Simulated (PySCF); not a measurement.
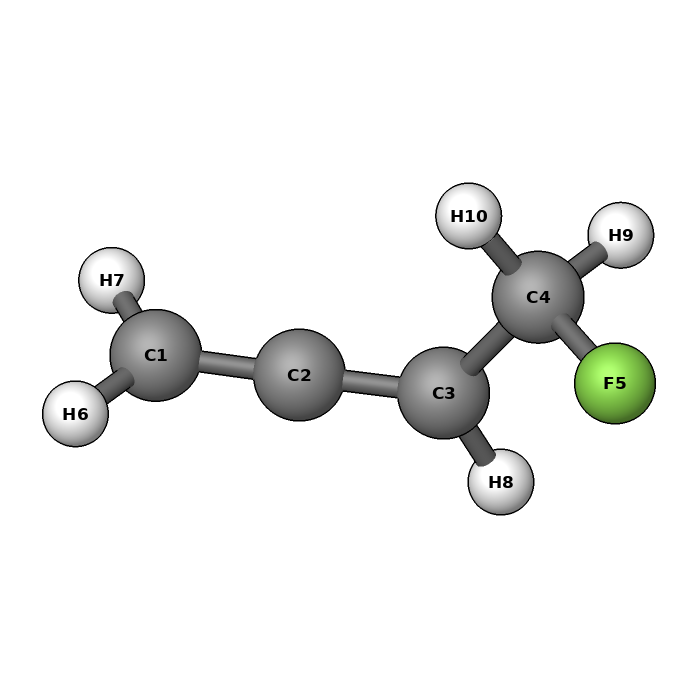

The questions are on isotropic NMR shieldings of the H atoms. The geometry was computed by an optimisation with PBE0-D3(BJ)/def2-SVP. No frequency run is at hand to confirm it as a minimum. Method: GIAO PBE0/pcSseg-1 NMR shielding, non-relativistic, IEF-PCM cyclohexane (PySCF 2.14.0).

Give the isotropic NMR shieldings of the H atoms atom by atom.

```tsv
atom	σ (ppm)
H6	26.02
H7	26.15
H8	25.54
H9	26.11
H10	26.43
```

Run time: the PBE0/pcSseg-1 NMR shielding run behind this (10 atoms in its input) took 9.5 s of wall time on one thread (processor not recorded).
